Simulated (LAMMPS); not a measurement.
# Quenching a melt: amorphous germanium

61 atoms are held at 3500 K as a melt and then, over the shaded 1066.7 ps, cooled to 300 K at 3 K/ps at fixed volume, with Tersoff's potential (1989) in LAMMPS; the cell has 5.32 g/cm³. The cell is annealed at 1000 K afterwards. Dots are single snapshots, and so few atoms make the temperature jump about.

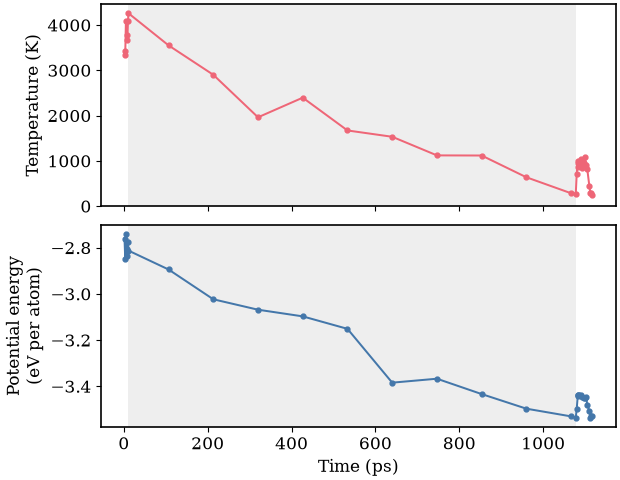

From the melt to the end the potential energy falls by 0.74 eV per atom. Atoms that swing about fixed places lose 3/2 k_B of it for each kelvin, 0.48 eV from the mean 3979 K of the melt to 276 K; the other 0.26 eV goes with the change of structure, and with the wider swings of a melt. 3 K/ps is 3 × 10¹² K/s, far faster than a laboratory can cool a melt.

Unless a measurement is named, the values are calculated.

Run time: 3.1 min on 1 thread of Intel Xeon Platinum 8259CL at 2.50GHz (Skylake/Cascade Lake), shared host (LAMMPS, preparing the cell, Ge, 61 atoms).
